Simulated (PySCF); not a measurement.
## Geometry relaxation of C₂H₇ClSi₂

The run: geometry relaxation of C₂H₇ClSi₂. Method and program: PBE0-D3(BJ)/def2-SVP geometry optimisation, gas phase (PySCF 2.14.0).

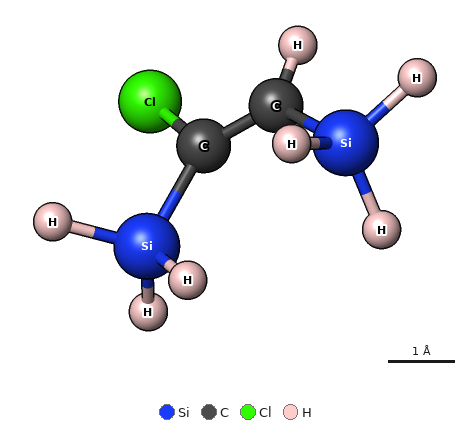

**Figure 1.** The structure as given in the input (ball-and-stick view, seen at an oblique angle).

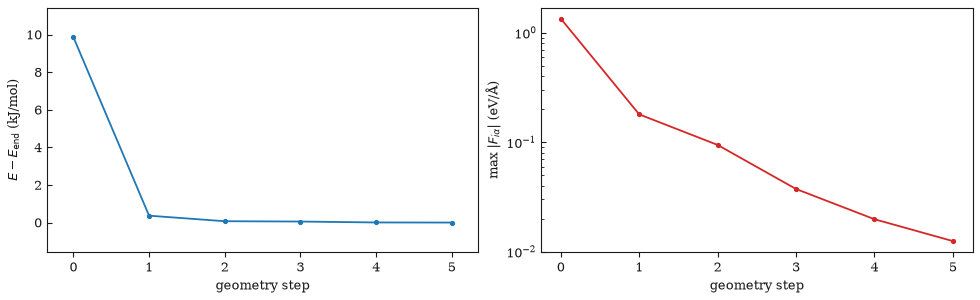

**Figure 2.** Progress of the relaxation, step by step (steps are counted from 0).

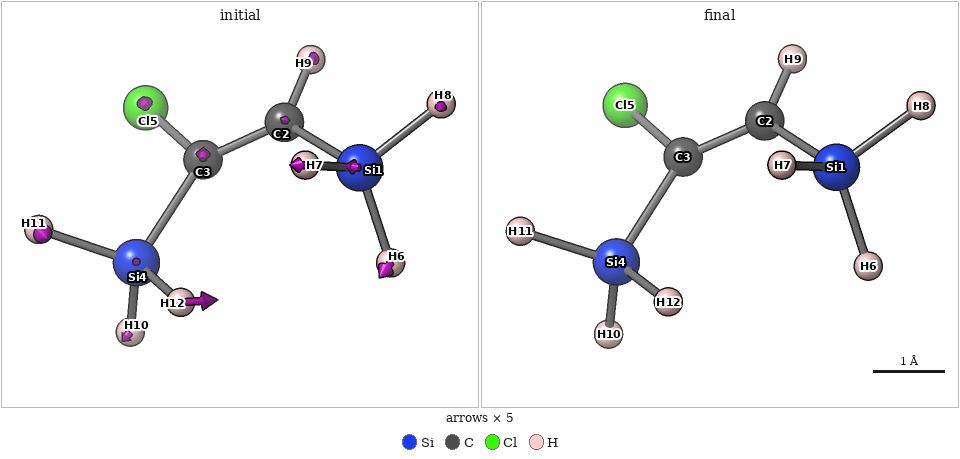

**Figure 3.** Before (left) and after (right) the relaxation, at one scale (ball-and-stick view, seen at a tilt). The pink arrows give the displacements, magnified 5 times. Over 5 geometry steps the energy falls by 9.86 kJ/mol. Largest force component: 1.3 eV/Å at the start, 0.013 eV/Å at the end. The atom that moves furthest after the best rigid fit is H12 (0.11 Å). Largest moves by element: H 0.11 Å, Cl 0.05 Å, Si 0.05 Å, C 0.05 Å. Distances before and after: Si1–H6 1.454 → 1.494 Å, Si1–C2 1.915 → 1.882 Å, C3–Si4 1.857 → 1.886 Å, Si1–H8 1.474 → 1.492 Å. Among the angles that change: H6–Si1–H7 111.6° → 108.5°, C2–Si1–H6 108.6° → 111.4°, C3–Si4–H12 111.7° → 109.0°. (Atoms are counted from 1 in the order of the input.)

The input that produced these results follows, with the program's output.

## Input file
```
{"job": {"xc": "PBE0", "basis": "def2-SVP", "d3": "d3bj", "grid": 1, "shake": 0.01, "kind": "geom"}, "charge": 0, "multiplicity": 1}
Si     1.905800    -0.425430     0.020640
C      0.644900     1.012930    -0.070780
C     -0.688770     0.889820    -0.065540
Si    -1.743010    -0.634720     0.045410
Cl    -1.663250     2.329880    -0.168150
H      1.724840    -1.275010    -1.145710
H      1.712780    -1.163620     1.253880
H      3.240230     0.199510    -0.003610
H      1.069750     2.020490    -0.117890
H     -2.552790    -0.702440    -1.181410
H     -2.670520    -0.450870     1.206770
H     -0.940260    -1.828810     0.217350
```

The first line tells a small driver script what to run in PySCF; the rest is the geometry in Å.

Launched with:
```bash
OMP_NUM_THREADS=1 python <driver script> task.json out
```

## The program's output
```
step   0  E = -1118.69574163  max force = 0.026197
step   1  E = -1118.69935889  max force = 0.003496
step   2  E = -1118.69947105  max force = 0.001838
step   3  E = -1118.69947773  max force = 0.000728
step   4  E = -1118.69949626  max force = 0.000385
step   5  E = -1118.69949828  max force = 0.000244
optimisation converged
```

## Trajectory as extended XYZ (Å, eV, eV/Å), 6 frames, from step=0 to step=5
```
12
Properties=species:S:1:pos:R:3:forces:R:3 step=0 energy=-30441.26166
Si    1.9058   -0.4254    0.0206   -0.6725   1.3471  -0.1698
C     0.6449    1.0129   -0.0708    0.4840  -0.6236   0.1316
C    -0.6888    0.8898   -0.0655    0.5788   0.3471  -0.0066
Si   -1.7430   -0.6347    0.0454   -0.7877   0.4658   0.3045
Cl   -1.6632    2.3299   -0.1681   -0.3033   0.2801  -0.0243
H     1.7248   -1.2750   -1.1457   -0.0064  -0.5745  -0.5462
H     1.7128   -1.1636    1.2539   -0.0360  -0.5370   0.6739
H     3.2402    0.1995   -0.0036    0.3579   0.0576   0.0039
H     1.0697    2.0205   -0.1179   -0.0216   0.1475  -0.0604
H    -2.5528   -0.7024   -1.1814   -0.1965  -0.1276  -0.3406
H    -2.6705   -0.4509    1.2068    0.0809  -0.0931  -0.0380
H    -0.9403   -1.8288    0.2173    0.5223  -0.6894   0.0721
12
Properties=species:S:1:pos:R:3:forces:R:3 step=1 energy=-30441.36010
Si    1.0724    1.1689    0.5300    0.0063   0.0166   0.0214
C    -0.0826    2.6580    0.4346   -0.0332  -0.0375  -0.0103
C    -1.4224    2.6072    0.4306   -0.1230   0.1150  -0.0209
Si   -2.5323    1.0870    0.5395    0.0316  -0.1374   0.0180
Cl   -2.3735    4.0891    0.3104    0.1565  -0.1798   0.0177
H     0.8894    0.2486   -0.6354   -0.0237   0.0378   0.0206
H     0.8760    0.3805    1.7873   -0.0209   0.0539  -0.0379
H     2.4682    1.6958    0.5081    0.0146   0.0006   0.0006
H     0.3817    3.6512    0.3637    0.0205  -0.0164   0.0008
H    -3.3619    0.9775   -0.6951    0.0008   0.0417   0.0121
H    -3.4132    1.2049    1.7354   -0.0244   0.0352  -0.0037
H    -1.6807   -0.1369    0.6753   -0.0053   0.0703  -0.0183
12
Properties=species:S:1:pos:R:3:forces:R:3 step=2 energy=-30441.36315
Si    1.0853    1.1748    0.5333    0.0097  -0.0010  -0.0030
C    -0.0819    2.6469    0.4306    0.0211  -0.0302  -0.0121
C    -1.4208    2.5910    0.4307   -0.0603   0.0945   0.0001
Si   -2.5448    1.0816    0.5384    0.0424  -0.0748   0.0198
Cl   -2.3572    4.0737    0.3175    0.0102  -0.0277  -0.0055
H     0.8977    0.2495   -0.6248   -0.0032  -0.0031  -0.0005
H     0.8882    0.4013    1.7961   -0.0080   0.0036   0.0046
H     2.4791    1.7087    0.5049   -0.0026  -0.0068   0.0011
H     0.3784    3.6415    0.3551   -0.0012   0.0015   0.0076
H    -3.3780    0.9976   -0.6948   -0.0063   0.0202   0.0021
H    -3.4238    1.2103    1.7356   -0.0054   0.0160  -0.0105
H    -1.7011   -0.1451    0.6617    0.0035   0.0080  -0.0038
12
Properties=species:S:1:pos:R:3:forces:R:3 step=3 energy=-30441.36333
Si    1.0659    1.1731    0.5352    0.0374  -0.0002  -0.0072
C    -0.0823    2.6574    0.4269    0.0189   0.0093  -0.0081
C    -1.4214    2.6027    0.4288   -0.0265   0.0274   0.0055
Si   -2.5225    1.0766    0.5389   -0.0159   0.0050   0.0049
Cl   -2.3653    4.0764    0.3158    0.0015   0.0022  -0.0064
H     0.8630    0.2477   -0.6196    0.0093  -0.0133  -0.0058
H     0.8509    0.4104    1.8006    0.0064  -0.0131   0.0174
H     2.4682    1.6847    0.5076   -0.0022  -0.0056   0.0007
H     0.3852    3.6486    0.3513   -0.0123   0.0074   0.0030
H    -3.3585    0.9930   -0.6923   -0.0109  -0.0050  -0.0024
H    -3.4019    1.1974    1.7367   -0.0014  -0.0050  -0.0039
H    -1.6603   -0.1361    0.6545   -0.0043  -0.0090   0.0023
12
Properties=species:S:1:pos:R:3:forces:R:3 step=4 energy=-30441.36383
Si    1.0776    1.1732    0.5352   -0.0122   0.0011  -0.0013
C    -0.0841    2.6498    0.4270    0.0048   0.0198  -0.0055
C    -1.4240    2.5995    0.4287   -0.0010  -0.0119   0.0040
Si   -2.5335    1.0785    0.5390   -0.0006   0.0069  -0.0015
Cl   -2.3622    4.0772    0.3136    0.0104  -0.0071  -0.0035
H     0.8844    0.2445   -0.6193    0.0030  -0.0045   0.0001
H     0.8709    0.4078    1.8013    0.0016  -0.0037   0.0054
H     2.4753    1.6963    0.5074   -0.0033   0.0013   0.0002
H     0.3799    3.6426    0.3519    0.0039   0.0061   0.0003
H    -3.3708    0.9986   -0.6920   -0.0058  -0.0028   0.0006
H    -3.4129    1.2040    1.7361   -0.0024  -0.0025   0.0002
H    -1.6792   -0.1402    0.6555    0.0017  -0.0027   0.0011
12
Properties=species:S:1:pos:R:3:forces:R:3 step=5 energy=-30441.36389
Si    1.0769    1.1734    0.5361   -0.0026   0.0027   0.0015
C    -0.0827    2.6519    0.4260    0.0012  -0.0125  -0.0006
C    -1.4225    2.5986    0.4278    0.0001   0.0093  -0.0014
Si   -2.5338    1.0785    0.5387    0.0062  -0.0035  -0.0010
Cl   -2.3608    4.0760    0.3111   -0.0031   0.0008  -0.0030
H     0.8849    0.2433   -0.6178   -0.0002   0.0001   0.0025
H     0.8699    0.4085    1.8028   -0.0007   0.0022  -0.0008
H     2.4746    1.6961    0.5086    0.0021  -0.0001   0.0004
H     0.3809    3.6452    0.3508   -0.0029  -0.0034  -0.0002
H    -3.3730    0.9981   -0.6912   -0.0001   0.0016   0.0023
H    -3.4126    1.2037    1.7364    0.0001   0.0016   0.0002
H    -1.6807   -0.1413    0.6550   -0.0001   0.0012   0.0002
```

## Results in brief

```tsv
quantity	value
outcome	converged
total energy	−1118.699498 hartree
dipole moment	0.79 D
point group	C1
hardware	1 CPU thread, shared host
wall time	30 s
peak memory	0.51 GiB
```

Hardware: one thread of Arm Neoverse V2. The machine was shared with other jobs.
